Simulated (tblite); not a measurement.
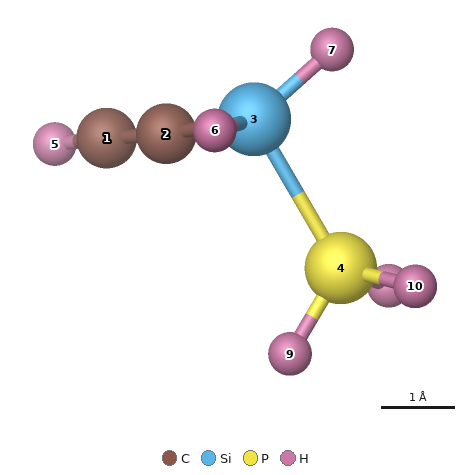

Figure 1. The starting structure (ball-and-stick view, seen at a tilt; atoms are numbered from 1 in the order of the input).

## C2H6PSi (charge +1): geometry relaxation (part 1 of 2)

System: C2H6PSi, charge +1, SMILES C#C[SiH2][PH3+].
Method: GFN2-xTB, R-SCC (tblite 0.8.0).

The geometry comes from this level: GFN2-xTB.

Input file (script.py):
```python
import json
import numpy as np
from tblite.interface import Calculator
from tblite.interface import symbols_to_numbers
from scipy.optimize import minimize

symbols = list(map(str, np.loadtxt("start.xyz", skiprows=2, usecols=0, dtype=str, ndmin=1)))
numbers = np.array(symbols_to_numbers(symbols))
positions = np.loadtxt("start.xyz", skiprows=2, usecols=(1, 2, 3), ndmin=2) / 0.52917721

xtb = Calculator("GFN2-xTB", numbers, positions, charge=1, uhf=0)
xtb.set("verbosity", 0)
xtb.set("accuracy", 0.01)
last, frames, energies, grads = [None], [], [], []

def fun(x):
    xtb.update(x.reshape(-1, 3))
    last[0] = xtb.singlepoint(last[0])
    return float(last[0].get('energy')), last[0].get('gradient').ravel()

def show(x):
    e, g = fun(x)
    frames.append(x.reshape(-1, 3).tolist())
    energies.append(e)
    grads.append(g.reshape(-1, 3).tolist())
    print(f"{len(energies) - 1:4d} {e:16.9f} {np.abs(g).max():12.3e} {np.linalg.norm(g):12.3e}")

print("step      energy/Eh       max grad     grad norm")
show(positions.ravel())
opt = minimize(fun, positions.ravel(), jac=True, method="BFGS", callback=show, options={"gtol": 3e-05, "maxiter": 500})
print("converged:", opt.success, "-", opt.message)
fun(opt.x)
res = last[0]
final = opt.x.reshape(-1, 3)
print("final geometry (angstrom)")
for s, p in zip(symbols, final * 0.529177210903):
    print(f"{s:<2} {p[0]:12.6f} {p[1]:12.6f} {p[2]:12.6f}")
print(f"Total energy: {res.get('energy') * 27.211386:.8f} eV")
eps = np.atleast_2d(res.get("orbital-energies")) * 27.211386
occ = np.atleast_2d(res.get("orbital-occupations"))
filled = occ.sum(axis=0) if eps.shape[0] == 1 else occ[0]
homo = np.nonzero(filled > 0.5)[0].max()
print(f"HOMO {eps[0, homo]:.4f} eV")
if homo + 1 < eps.shape[1]:
    print(f"LUMO {eps[0, homo + 1]:.4f} eV, gap {eps[0, homo + 1] - eps[0, homo]:.4f} eV")
mu = res.get("dipole") * 2.541746
print(f"Dipole moment: {np.linalg.norm(mu):.4f} D, components " + " ".join(f"{c:.4f}" for c in mu))
q = res.get("charges")
print("Charges:", " ".join(f"{s}{i + 1}={c:+.4f}" for i, (s, c) in enumerate(zip(symbols, q))))
out = {k: np.asarray(res.get(k)).tolist() for k in ("energy", "gradient", "charges", "dipole", "orbital-energies", "orbital-occupations")}
out.update(symbols=symbols, positions=(positions * 0.529177210903).tolist(), final=final.tolist(), frames=frames, step_energies=energies, grads=grads, success=bool(opt.success))
json.dump(out, open("results.json", "w"))
```

File start.xyz:
```
10

C     -1.307910     1.181310    -2.047020
C     -0.424990     0.938790    -1.262780
Si     0.984470     0.651650    -0.121960
P      0.066830    -1.090700     1.214670
H     -2.099160     1.379470    -2.715740
H      1.193280     1.681610     0.891730
H      2.134090    -0.036540    -0.701490
H     -0.288760    -2.268700     0.594860
H     -1.096940    -0.840560     1.908580
H      0.839100    -1.596310     2.239150
```

Run on 1 thread of Intel Xeon @ 2.50GHz (Skylake/Cascade Lake), 189 GiB of memory available, shared host.

Command:
```bash
python script.py
```

What the program printed:
```
step      energy/Eh       max grad     grad norm
   0    -11.078524499    7.962e-04    1.243e-03
   1    -11.078525221    1.012e-03    1.416e-03
   2    -11.078526477    7.083e-04    1.027e-03
   3    -11.078528412    3.002e-04    7.366e-04
   4    -11.078529912    3.804e-04    7.815e-04
   5    -11.078530455    2.450e-04    5.676e-04
   6    -11.078530743    1.116e-04    2.038e-04
   7    -11.078530787    7.138e-05    1.325e-04
   8    -11.078530815    4.870e-05    1.354e-04
   9    -11.078530851    6.984e-05    1.538e-04
  10    -11.078530898    7.478e-05    1.690e-04
  11    -11.078530950    7.077e-05    1.775e-04
  12    -11.078531010    8.468e-05    1.934e-04
  13    -11.078531084    8.533e-05    2.199e-04
  14    -11.078531177    9.297e-05    2.326e-04
  15    -11.078531264    9.615e-05    1.970e-04
  16    -11.078531317    7.783e-05    1.422e-04
  17    -11.078531347    5.079e-05    1.293e-04
  18    -11.078531381    6.444e-05    1.559e-04
  19    -11.078531436    8.463e-05    2.058e-04
  20    -11.078531526    1.095e-04    2.553e-04
  21    -11.078531656    1.184e-04    2.728e-04
  22    -11.078531757    9.675e-05    2.184e-04
  23    -11.078531821    6.535e-05    1.626e-04
  24    -11.078531869    5.704e-05    1.670e-04
  25    -11.078531926    8.621e-05    2.031e-04
  26    -11.078532009    1.059e-04    2.305e-04
  27    -11.078532095    9.063e-05    2.027e-04
  28    -11.078532153    5.855e-05    1.521e-04
  29    -11.078532191    6.046e-05    1.448e-04
  30    -11.078532233    7.785e-05    1.707e-04
  31    -11.078532297    1.048e-04    2.000e-04
  32    -11.078532366    1.016e-04    1.831e-04
  33    -11.078532413    5.507e-05    1.254e-04
  34    -11.078532435    4.532e-05    1.014e-04
  35    -11.078532454    4.882e-05    1.131e-04
  36    -11.078532484    5.027e-05    1.423e-04
  37    -11.078532529    6.551e-05    1.640e-04
  38    -11.078532573    5.768e-05    1.404e-04
  39    -11.078532598    3.802e-05    9.143e-05
  40    -11.078532610    3.621e-05    7.449e-05
  41    -11.078532621    3.441e-05    8.538e-05
  42    -11.078532638    4.476e-05    1.115e-04
  43    -11.078532666    7.296e-05    1.431e-04
  44    -11.078532710    9.729e-05    1.670e-04
  45    -11.078532760    9.143e-05    1.501e-04
  46    -11.078532785    5.011e-05    9.056e-05
  47    -11.078532795    1.624e-05    3.966e-05
converged: True - Optimization terminated successfully.
final geometry (angstrom)
C     -1.313394     1.172662    -2.036925
C     -0.422002     0.938356    -1.259420
Si     0.989360     0.653837    -0.120438
P      0.068017    -1.089055     1.212133
H     -2.100759     1.367872    -2.711257
H      1.199469     1.683506     0.893324
H      2.140227    -0.031372    -0.701773
H     -0.293954    -2.261449     0.585814
H     -1.097381    -0.830639     1.899789
H      0.830427    -1.603697     2.238752
Total energy: -301.46223219 eV
HOMO -16.1689 eV
LUMO -11.4340 eV, gap 4.7349 eV
Dipole moment: 2.5428 D, components 1.3513 -1.0214 1.8964
Charges: C1=-0.0160 C2=-0.0886 Si3=+0.5276 P4=+0.0930 H5=+0.1463 H6=+0.0159 H7=+0.0159 H8=+0.1028 H9=+0.1028 H10=+0.1003
```

Trajectory as extended XYZ (Å, eV, eV/Å), 21 of the 48 frames kept, from step=0 to step=47:
```
10
Properties=species:S:1:pos:R:3:forces:R:3 step=0 energy=-301.46201
C    -1.3079    1.1813   -2.0470   -0.0409  -0.0041   0.0096
C    -0.4250    0.9388   -1.2628    0.0334  -0.0002   0.0140
Si    0.9845    0.6516   -0.1220   -0.0109   0.0000  -0.0013
P     0.0668   -1.0907    1.2147    0.0027  -0.0096   0.0111
H    -2.0992    1.3795   -2.7157    0.0095   0.0034  -0.0171
H     1.1933    1.6816    0.8917    0.0022   0.0020  -0.0004
H     2.1341   -0.0365   -0.7015    0.0075  -0.0014  -0.0027
H    -0.2888   -2.2687    0.5949    0.0009   0.0027  -0.0015
H    -1.0969   -0.8406    1.9086    0.0028   0.0031  -0.0029
H     0.8391   -1.5963    2.2391   -0.0070   0.0040  -0.0086
10
Properties=species:S:1:pos:R:3:forces:R:3 step=2 energy=-301.46206
C    -1.3086    1.1811   -2.0464   -0.0025  -0.0122   0.0364
C    -0.4245    0.9389   -1.2628   -0.0149   0.0107  -0.0244
Si    0.9842    0.6516   -0.1220    0.0046  -0.0044   0.0055
P     0.0669   -1.0909    1.2149   -0.0010  -0.0007  -0.0010
H    -2.0989    1.3796   -2.7163    0.0094   0.0023  -0.0134
H     1.1933    1.6817    0.8917    0.0017   0.0008  -0.0012
H     2.1343   -0.0366   -0.7016    0.0020   0.0015   0.0001
H    -0.2887   -2.2686    0.5948    0.0004   0.0005  -0.0016
H    -1.0969   -0.8405    1.9085    0.0010   0.0027  -0.0012
H     0.8389   -1.5962    2.2389   -0.0006  -0.0012   0.0009
10
Properties=species:S:1:pos:R:3:forces:R:3 step=5 energy=-301.46217
C    -1.3117    1.1799   -2.0431   -0.0122   0.0017  -0.0066
C    -0.4236    0.9397   -1.2638    0.0030  -0.0012   0.0065
Si    0.9841    0.6512   -0.1216    0.0060  -0.0019  -0.0010
P     0.0669   -1.0913    1.2152   -0.0016   0.0097  -0.0126
H    -2.0974    1.3799   -2.7183    0.0069  -0.0026   0.0033
H     1.1936    1.6818    0.8916    0.0008  -0.0017  -0.0017
H     2.1348   -0.0364   -0.7016   -0.0043   0.0036   0.0032
H    -0.2887   -2.2685    0.5946   -0.0013  -0.0032  -0.0021
H    -1.0967   -0.8400    1.9083   -0.0028   0.0021   0.0011
H     0.8386   -1.5962    2.2388    0.0054  -0.0062   0.0098
10
Properties=species:S:1:pos:R:3:forces:R:3 step=7 energy=-301.46218
C    -1.3122    1.1798   -2.0427    0.0013  -0.0007   0.0013
C    -0.4235    0.9398   -1.2638   -0.0011  -0.0005   0.0037
Si    0.9843    0.6511   -0.1216   -0.0003   0.0022  -0.0021
P     0.0669   -1.0911    1.2148    0.0012   0.0000  -0.0001
H    -2.0971    1.3799   -2.7184    0.0000  -0.0015  -0.0003
H     1.1937    1.6818    0.8915    0.0010  -0.0012  -0.0010
H     2.1347   -0.0363   -0.7015   -0.0001   0.0010   0.0010
H    -0.2887   -2.2686    0.5945   -0.0007  -0.0002  -0.0013
H    -1.0967   -0.8399    1.9083   -0.0003   0.0019  -0.0012
H     0.8387   -1.5964    2.2390   -0.0010  -0.0010   0.0001
10
Properties=species:S:1:pos:R:3:forces:R:3 step=9 energy=-301.46218
C    -1.3121    1.1798   -2.0427    0.0013  -0.0010   0.0020
C    -0.4237    0.9398   -1.2635   -0.0036   0.0005   0.0003
Si    0.9843    0.6512   -0.1217    0.0001   0.0009   0.0004
P     0.0669   -1.0910    1.2148    0.0004  -0.0027   0.0024
H    -2.0971    1.3798   -2.7184    0.0002  -0.0014  -0.0003
H     1.1938    1.6817    0.8914    0.0013   0.0004   0.0001
H     2.1347   -0.0362   -0.7015    0.0016   0.0001  -0.0003
H    -0.2888   -2.2686    0.5944   -0.0002   0.0016  -0.0005
H    -1.0968   -0.8398    1.9082    0.0013   0.0016  -0.0022
H     0.8387   -1.5965    2.2391   -0.0024   0.0001  -0.0019
10
Properties=species:S:1:pos:R:3:forces:R:3 step=12 energy=-301.46219
C    -1.3123    1.1795   -2.0423   -0.0021   0.0001  -0.0025
C    -0.4241    0.9398   -1.2628   -0.0009   0.0000   0.0004
Si    0.9845    0.6515   -0.1219    0.0009  -0.0040   0.0043
P     0.0671   -1.0911    1.2147   -0.0006   0.0008  -0.0018
H    -2.0968    1.3793   -2.7185   -0.0015  -0.0012   0.0001
H     1.1941    1.6816    0.8913    0.0016   0.0036   0.0027
H     2.1349   -0.0360   -0.7013    0.0024  -0.0003  -0.0020
H    -0.2889   -2.2685    0.5940   -0.0003   0.0016   0.0002
H    -1.0967   -0.8392    1.9077    0.0013   0.0008  -0.0019
H     0.8384   -1.5969    2.2391   -0.0009  -0.0014   0.0006
10
Properties=species:S:1:pos:R:3:forces:R:3 step=14 energy=-301.46219
C    -1.3126    1.1792   -2.0419   -0.0007  -0.0003  -0.0024
C    -0.4248    0.9398   -1.2620    0.0041  -0.0010   0.0020
Si    0.9846    0.6516   -0.1218   -0.0005  -0.0035   0.0034
P     0.0673   -1.0912    1.2146    0.0016   0.0048  -0.0045
H    -2.0967    1.3787   -2.7187   -0.0037  -0.0006  -0.0002
H     1.1947    1.6817    0.8913    0.0011   0.0024   0.0019
H     2.1352   -0.0357   -0.7013    0.0001   0.0007  -0.0017
H    -0.2891   -2.2682    0.5937   -0.0012  -0.0007  -0.0007
H    -1.0965   -0.8385    1.9070   -0.0012   0.0006  -0.0002
H     0.8379   -1.5973    2.2391    0.0005  -0.0025   0.0027
10
Properties=species:S:1:pos:R:3:forces:R:3 step=16 energy=-301.46220
C    -1.3127    1.1790   -2.0418    0.0016  -0.0015   0.0009
C    -0.4253    0.9397   -1.2612    0.0040  -0.0006  -0.0008
Si    0.9848    0.6515   -0.1215   -0.0009   0.0006   0.0009
P     0.0675   -1.0912    1.2143    0.0019   0.0017  -0.0007
H    -2.0968    1.3781   -2.7187   -0.0016  -0.0007   0.0014
H     1.1952    1.6820    0.8914    0.0003  -0.0004  -0.0003
H     2.1356   -0.0355   -0.7014   -0.0022   0.0017  -0.0009
H    -0.2894   -2.2680    0.5934   -0.0011  -0.0004  -0.0012
H    -1.0964   -0.8378    1.9064   -0.0014   0.0008  -0.0002
H     0.8374   -1.5978    2.2392   -0.0004  -0.0012   0.0007
10
Properties=species:S:1:pos:R:3:forces:R:3 step=19 energy=-301.46220
C    -1.3125    1.1787   -2.0417   -0.0001  -0.0013   0.0011
C    -0.4251    0.9396   -1.2610   -0.0002   0.0004  -0.0042
Si    0.9848    0.6515   -0.1212    0.0012   0.0022  -0.0006
P     0.0677   -1.0910    1.2141   -0.0027  -0.0043   0.0034
H    -2.0970    1.3777   -2.7185    0.0026  -0.0015   0.0040
H     1.1955    1.6821    0.8915    0.0000  -0.0002   0.0004
H     2.1355   -0.0352   -0.7015   -0.0013   0.0010  -0.0009
H    -0.2896   -2.2678    0.5931    0.0003   0.0029  -0.0002
H    -1.0964   -0.8374    1.9060    0.0016   0.0007  -0.0019
H     0.8371   -1.5982    2.2393   -0.0013   0.0002  -0.0012
10
Properties=species:S:1:pos:R:3:forces:R:3 step=21 energy=-301.46220
C    -1.3124    1.1778   -2.0412   -0.0024   0.0000  -0.0003
C    -0.4249    0.9395   -1.2605   -0.0021   0.0004  -0.0040
Si    0.9849    0.6518   -0.1207    0.0034   0.0022  -0.0026
P     0.0682   -1.0910    1.2140   -0.0061  -0.0055   0.0031
H    -2.0972    1.3765   -2.7178    0.0032  -0.0019   0.0039
H     1.1964    1.6824    0.8917   -0.0005   0.0014   0.0029
H     2.1353   -0.0343   -0.7020    0.0015  -0.0009  -0.0014
H    -0.2902   -2.2672    0.5923    0.0011   0.0039   0.0001
H    -1.0964   -0.8362    1.9048    0.0026   0.0004  -0.0015
H     0.8363   -1.5992    2.2395   -0.0007   0.0000  -0.0003
```

The tblite run behind this (10 atoms in its input) took 2.3 s on one thread of Intel Xeon at 2.5 GHz (Skylake/Cascade Lake). The machine was shared with other jobs, which can slow a run.
